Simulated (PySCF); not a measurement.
## Geometry relaxation of BBr2O

System: BBr2O, multiplicity 2, SMILES O=BBr.[Br].
Method: PBE0-D3(BJ)/def2-SVP geometry optimisation, gas phase (PySCF 2.14.0).

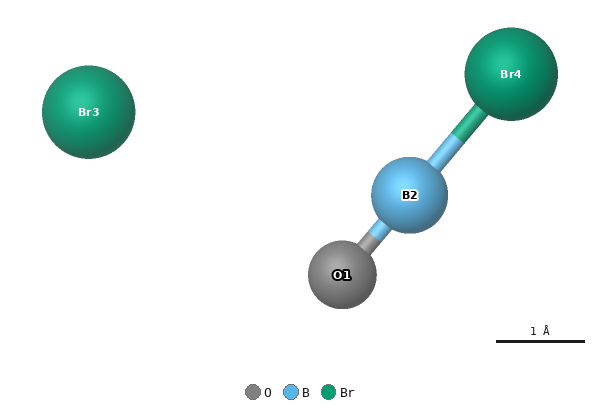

*The structure as given in the input (ball-and-stick view, seen on its broad side; atoms are numbered from 1 in the order of the input).*

### Input file
```
{"job": {"xc": "PBE0", "basis": "def2-SVP", "d3": "d3bj", "grid": 1, "kind": "geom"}, "charge": 0, "multiplicity": 2}
O     -0.017600     0.734828    -0.102088
B      0.836470    -0.066515     0.099319
Br     1.989109     3.520233    -0.184360
Br     2.135215    -1.278320     0.405685
```

The first line tells a small driver script what to run in PySCF; the rest is the geometry in Å.

Launched with:
```bash
OMP_NUM_THREADS=1 python <driver script> task.json out
```

### Output
```
step   0  E = -5247.00743459  max force = 0.024494
step   1  E = -5247.00925088  max force = 0.003665
step   2  E = -5247.00932793  max force = 0.001878
step   3  E = -5247.00989000  max force = 0.014709
step   4  E = -5247.01010937  max force = 0.011125
step   5  E = -5247.01059790  max force = 0.016907
step   6  E = -5247.01096470  max force = 0.016963
step   7  E = -5247.01149406  max force = 0.020485
step   8  E = -5247.01212577  max force = 0.006487
step   9  E = -5247.01459293  max force = 0.018287
step  10  E = -5247.01332298  max force = 0.047649
step  11  E = -5247.02180533  max force = 0.032899
step  12  E = -5247.02619374  max force = 0.058603
step  13  E = -5247.03152349  max force = 0.018824
step  14  E = -5247.03406931  max force = 0.011268
step  15  E = -5247.03520827  max force = 0.013936
step  16  E = -5247.03582776  max force = 0.003811
step  17  E = -5247.03615516  max force = 0.001834
step  18  E = -5247.03622759  max force = 0.002147
step  19  E = -5247.03623551  max force = 0.001297
step  20  E = -5247.03623703  max force = 0.000180
optimisation converged
```

### Trajectory as extended XYZ (Å, eV, eV/Å), 21 frames, from step=0 to step=20
```
4
Properties=species:S:1:pos:R:3:forces:R:3 step=0 energy=-142778.34475
O    -0.0176    0.7348   -0.1021   -1.2521   1.2595  -0.3113
B     0.8365   -0.0665    0.0993    0.6386  -0.5357   0.1449
Br    1.9891    3.5202   -0.1844   -0.0531  -0.0930   0.0067
Br    2.1352   -1.2783    0.4057    0.6666  -0.6308   0.1597
4
Properties=species:S:1:pos:R:3:forces:R:3 step=1 energy=-142778.39418
O    -0.0483    0.8038   -0.1187   -0.0806   0.1730  -0.0356
B     0.8233   -0.0024    0.0872    0.1885  -0.1112   0.0375
Br    2.0208    3.3447   -0.1509   -0.0655  -0.0964   0.0051
Br    2.1482   -1.2358    0.4010   -0.0424   0.0346  -0.0070
4
Properties=species:S:1:pos:R:3:forces:R:3 step=2 energy=-142778.39627
O    -0.0563    0.8032   -0.1204    0.0097   0.0892  -0.0139
B     0.8234    0.0037    0.0864    0.0615   0.0060   0.0070
Br    2.0213    3.3218   -0.1477   -0.0666  -0.0966   0.0049
Br    2.1556   -1.2185    0.4004   -0.0046   0.0013   0.0020
4
Properties=species:S:1:pos:R:3:forces:R:3 step=3 energy=-142778.41157
O    -0.1484    0.7924   -0.1406    0.6152  -0.3628   0.1313
B     0.8199    0.0868    0.0742   -0.7564   0.6431  -0.1859
Br    2.0246    3.0288   -0.1078   -0.0890  -0.0660  -0.0036
Br    2.2480   -0.9979    0.3929    0.2302  -0.2143   0.0582
4
Properties=species:S:1:pos:R:3:forces:R:3 step=4 energy=-142778.41754
O    -0.1525    0.7948   -0.1430    0.5186  -0.2629   0.1076
B     0.8261    0.1057    0.0720   -0.5721   0.4711  -0.1410
Br    2.0101    2.9869   -0.1035   -0.0937  -0.0549  -0.0053
Br    2.2603   -0.9772    0.3931    0.1472  -0.1532   0.0387
4
Properties=species:S:1:pos:R:3:forces:R:3 step=5 energy=-142778.43083
O    -0.0985    0.8256   -0.1431   -0.5295   0.5283  -0.1344
B     0.8847    0.1650    0.0687    0.8694  -0.7716   0.2124
Br    1.8918    2.9428   -0.1072   -0.0655  -0.0600   0.0003
Br    2.2660   -1.0232    0.4003   -0.2744   0.3033  -0.0783
4
Properties=species:S:1:pos:R:3:forces:R:3 step=6 energy=-142778.44081
O    -0.1222    0.8299   -0.1524   -0.6529   0.4099  -0.1378
B     0.8992    0.2216    0.0619    0.8723  -0.4385   0.1775
Br    1.8568    2.7753   -0.0879   -0.0666   0.0035  -0.0072
Br    2.3103   -0.9166    0.3971   -0.1528   0.0251  -0.0325
4
Properties=species:S:1:pos:R:3:forces:R:3 step=7 energy=-142778.45522
O    -0.1104    0.8521   -0.1584   -0.9879   0.1710  -0.1639
B     0.9416    0.2824    0.0581    1.0534  -0.0125   0.1627
Br    1.7816    2.6536   -0.0781    0.0226   0.0350   0.0022
Br    2.3311   -0.8780    0.3971   -0.0881  -0.1935  -0.0011
4
Properties=species:S:1:pos:R:3:forces:R:3 step=8 energy=-142778.47241
O    -0.0952    0.8561   -0.1558   -0.2796  -0.1072  -0.0286
B     0.9706    0.2913    0.0615    0.3336   0.2576   0.0258
Br    1.7627    2.6987   -0.0845    0.0280  -0.1367   0.0218
Br    2.3058   -0.9358    0.3975   -0.0820  -0.0137  -0.0191
4
Properties=species:S:1:pos:R:3:forces:R:3 step=9 energy=-142778.53954
O    -0.1290    0.8353   -0.1567    0.0449  -0.2843   0.0313
B     0.9942    0.3526    0.0584    0.0991   0.9403  -0.0835
Br    1.7739    2.6260   -0.0712   -0.1364  -0.4704   0.0379
Br    2.3049   -0.9037    0.3882   -0.0077  -0.1857   0.0143
4
Properties=species:S:1:pos:R:3:forces:R:3 step=10 energy=-142778.50498
O    -0.2210    0.7920   -0.1659   -2.0566  -0.1053  -0.3030
B     0.9544    0.4596    0.0408    2.4502   0.9850   0.2624
Br    1.8319    2.3335   -0.0294   -0.4625   0.8749  -0.1605
Br    2.3786   -0.6748    0.3732    0.0690  -1.7546   0.2012
4
Properties=species:S:1:pos:R:3:forces:R:3 step=11 energy=-142778.73580
O    -0.1745    0.8052   -0.1607   -1.2427  -0.1844  -0.1768
B     1.0048    0.4577    0.0486    1.6917   1.1331   0.1324
Br    1.7872    2.4575   -0.0492   -0.3130  -0.3197  -0.0043
Br    2.3266   -0.8103    0.3800   -0.1360  -0.6289   0.0487
4
Properties=species:S:1:pos:R:3:forces:R:3 step=12 energy=-142778.85521
O    -0.1140    0.7449   -0.1484   -1.8307  -0.6495  -0.1994
B     1.1465    0.6657    0.0473    0.5096  -2.3733   0.3263
Br    1.7020    2.3854   -0.0504    1.4362   3.0135  -0.1061
Br    2.2095   -0.8858    0.3702   -0.1151   0.0092  -0.0207
4
Properties=species:S:1:pos:R:3:forces:R:3 step=13 energy=-142779.00025
O    -0.1427    0.7496   -0.1528   -0.7880  -0.2683  -0.0872
B     1.1010    0.5648    0.0511    0.9680   0.9480   0.0433
Br    1.7423    2.4919   -0.0561   -0.0766  -0.6089   0.0549
Br    2.2434   -0.8962    0.3764   -0.1034  -0.0708  -0.0110
4
Properties=species:S:1:pos:R:3:forces:R:3 step=14 energy=-142779.06952
O    -0.1386    0.7109   -0.1480   -0.5794  -0.2645  -0.0551
B     1.1285    0.6126    0.0501    0.5214   0.5646   0.0187
Br    1.7387    2.4865   -0.0549    0.0877  -0.2889   0.0440
Br    2.2155   -0.8997    0.3716   -0.0296  -0.0112  -0.0075
4
Properties=species:S:1:pos:R:3:forces:R:3 step=15 energy=-142779.10051
O    -0.1422    0.6294   -0.1389   -0.0624  -0.2178   0.0154
B     1.1512    0.6894    0.0453   -0.4012  -0.5193  -0.0008
Br    1.7535    2.4714   -0.0493    0.4272   0.7166  -0.0160
Br    2.1816   -0.8800    0.3617    0.0363   0.0205   0.0013
4
Properties=species:S:1:pos:R:3:forces:R:3 step=16 energy=-142779.11737
O    -0.1502    0.6214   -0.1391   -0.0712  -0.1644   0.0091
B     1.1402    0.6786    0.0451   -0.1211  -0.0445  -0.0114
Br    1.7624    2.4848   -0.0501    0.1837   0.1960   0.0035
Br    2.1916   -0.8747    0.3627    0.0086   0.0129  -0.0013
4
Properties=species:S:1:pos:R:3:forces:R:3 step=17 energy=-142779.12628
O    -0.1582    0.5773   -0.1348    0.0636  -0.0612   0.0192
B     1.1318    0.6926    0.0429   -0.0943   0.0918  -0.0253
Br    1.7772    2.4977   -0.0500    0.0269  -0.0210   0.0043
Br    2.1933   -0.8574    0.3606    0.0038  -0.0096   0.0018
4
Properties=species:S:1:pos:R:3:forces:R:3 step=18 energy=-142779.12825
O    -0.1589    0.5429   -0.1305    0.1104   0.0098   0.0179
B     1.1278    0.7076    0.0410   -0.0992   0.0663  -0.0238
Br    1.7841    2.5057   -0.0505   -0.0220  -0.0547   0.0010
Br    2.1910   -0.8459    0.3587    0.0107  -0.0214   0.0049
4
Properties=species:S:1:pos:R:3:forces:R:3 step=19 energy=-142779.12846
O    -0.1577    0.5387   -0.1295    0.0667   0.0093   0.0112
B     1.1273    0.7107    0.0406   -0.0611   0.0202  -0.0128
Br    1.7840    2.5058   -0.0509   -0.0096  -0.0196  -0.0011
Br    2.1904   -0.8450    0.3586    0.0040  -0.0099   0.0028
4
Properties=species:S:1:pos:R:3:forces:R:3 step=20 energy=-142779.12851
O    -0.1564    0.5379   -0.1289    0.0084   0.0011   0.0033
B     1.1272    0.7120    0.0404   -0.0093  -0.0045  -0.0022
Br    1.7834    2.5057   -0.0518    0.0015   0.0033  -0.0020
Br    2.1898   -0.8453    0.3589   -0.0006   0.0001   0.0010
```

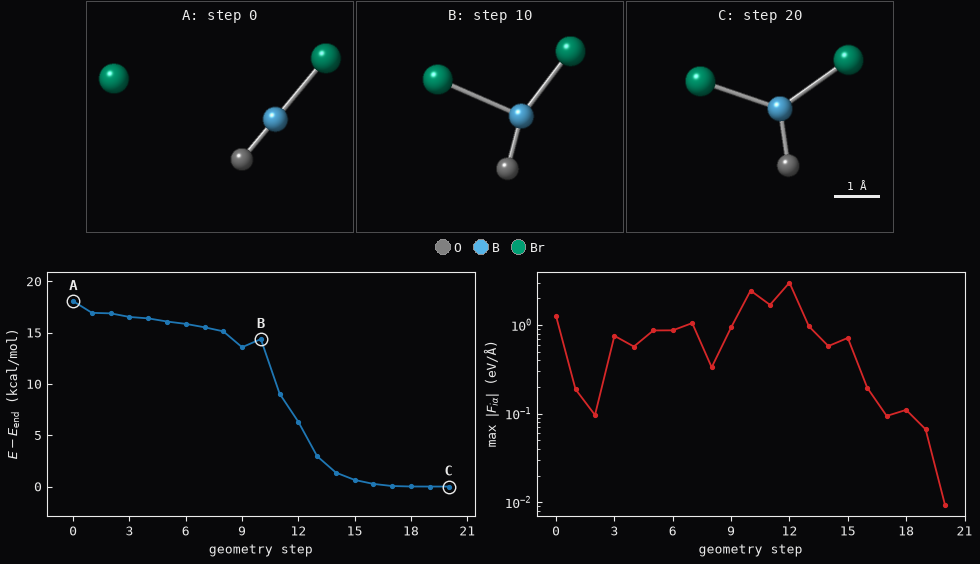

*Frames of the relaxation (ball-and-stick view, seen at a tilt) above the curves, on which the letters mark them (steps are counted from 0).*

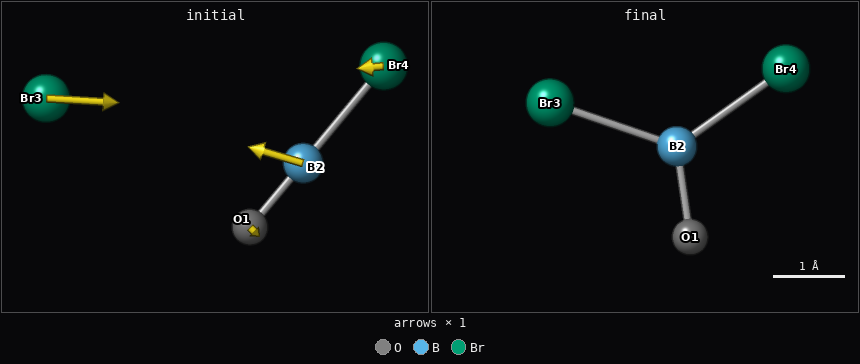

*Before (left) and after (right) the relaxation, at one scale (ball-and-stick view, seen at a tilt). The yellow arrows give the displacements, at true length.*

The atom that moves furthest after the best rigid fit is Br3 (1.06 Å). By element the largest moves are Br 1.06 Å, B 0.84 Å, O 0.20 Å. Among the contacts that change: B2–Br3 3.778 → 1.912 Å, O1–B2 1.188 → 1.306 Å, B2–Br4 1.803 → 1.912 Å. New bonds form: B2–Br3 (3.78 → 1.91 Å). Among the angles that change: O1–B2–Br4 179.8° → 117.3°. The energy falls by 18.1 kcal/mol in 20 geometry steps. The largest force component goes from 1.3 to 0.0093 eV/Å. (Atoms are counted from 1 in the order of the input.)

### Results in brief

```csv
quantity,value
outcome,converged
total energy,−5247.036237 hartree
⟨S²⟩,0.757
dipole moment,0.94 D
point group,C2v
hardware,"1 CPU thread, shared host"
wall time,2.2 min
peak memory,0.61 GiB
```

Hardware used: one thread of Arm Neoverse V2. The machine was shared with other jobs.
